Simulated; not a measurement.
The calculation's input:

```
crystal:
  periodic: [false, false, false]
  atoms:
    - {symbol: C, position_ang: [-1.217405, 1.202207, -1.111290]}
    - {symbol: C, position_ang: [1.619202, 0.953774, 0.789505]}
    - {symbol: As, position_ang: [-0.205851, -2.036853, 0.048180]}
    - {symbol: Ga, position_ang: [-0.331778, 0.644303, 0.577249]}
    - {symbol: H, position_ang: [-0.590837, 1.004506, -1.995231]}
    - {symbol: H, position_ang: [-1.397999, 2.290054, -1.077001]}
    - {symbol: H, position_ang: [-2.194711, 0.717326, -1.258117]}
    - {symbol: H, position_ang: [-1.219286, 0.464661, 1.878289]}
    - {symbol: H, position_ang: [1.785597, 2.010162, 1.060711]}
    - {symbol: H, position_ang: [2.061770, 0.341655, 1.590344]}
    - {symbol: H, position_ang: [2.174048, 0.766205, -0.143276]}
    - {symbol: H, position_ang: [-0.855155, -3.054318, 0.961997]}
    - {symbol: H, position_ang: [1.132473, -2.739601, -0.051271]}
    - {symbol: H, position_ang: [-0.773267, -2.593281, -1.241489]}
basis:
  gaussian:
    orbitals: def2-SVPD
hamiltonian:
  xc: {name: PBE0}
output: {forces: true, orbitals: {seedname: orbitals}}
```

Run with:

```sh
dft run input.yaml --threads 2 --pin off --max-ram 6090MiB --events-out events.jsonl --progress --plain --runs-dir runs
```

Geometry: PBE0-D4/def2-SVP.

Computed with isolated molecule in a Gaussian basis; Kohn-Sham density functional theory, functional PBE0.

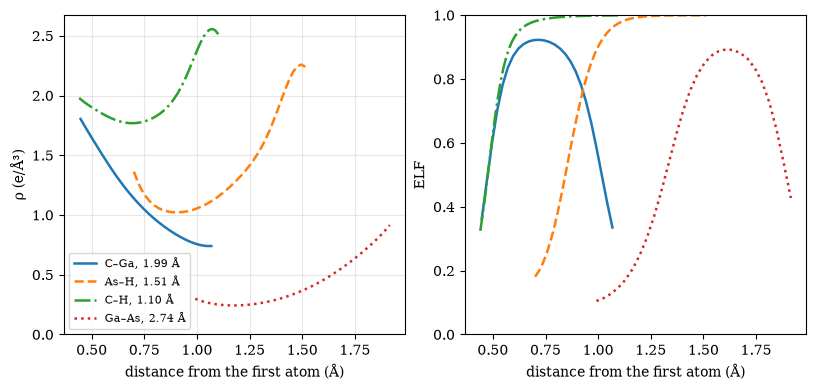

C2H10AsGa (SMILES [CH3][GaH-]([CH3])[AsH3+]). Electron density and electron localisation function along straight lines between neighbouring atoms. The curves leave out the atomic cores.

> What can be read from the curves?

C–Ga (1.99 Å): ρ at the midpoint is about 0.76 e/Å³; the ELF peaks at about 0.90 in the valence shell of C, 0.7 Å from its nucleus, and is about 0.60 at the midpoint.
As–H (1.51 Å): ρ at the midpoint is about 1.2 e/Å³; the ELF climbs to about 1 towards the hydrogen, as it does in any bond to H.
C–H (1.10 Å): ρ is about 1.8 e/Å³ halfway; the ELF climbs to about 1 towards the hydrogen (a covalent bond by its length).
Ga–As (2.74 Å): ρ at the midpoint is about 0.29 e/Å³, with its minimum of 0.24 e/Å³ about 1.2 Å from Ga; the ELF peaks at about 0.90 between the atoms (a shared electron pair).

The run behind this (14 atoms in its input) took 11 s on 2 threads of Arm Neoverse V1. The host was shared with other jobs. The program was a development build.
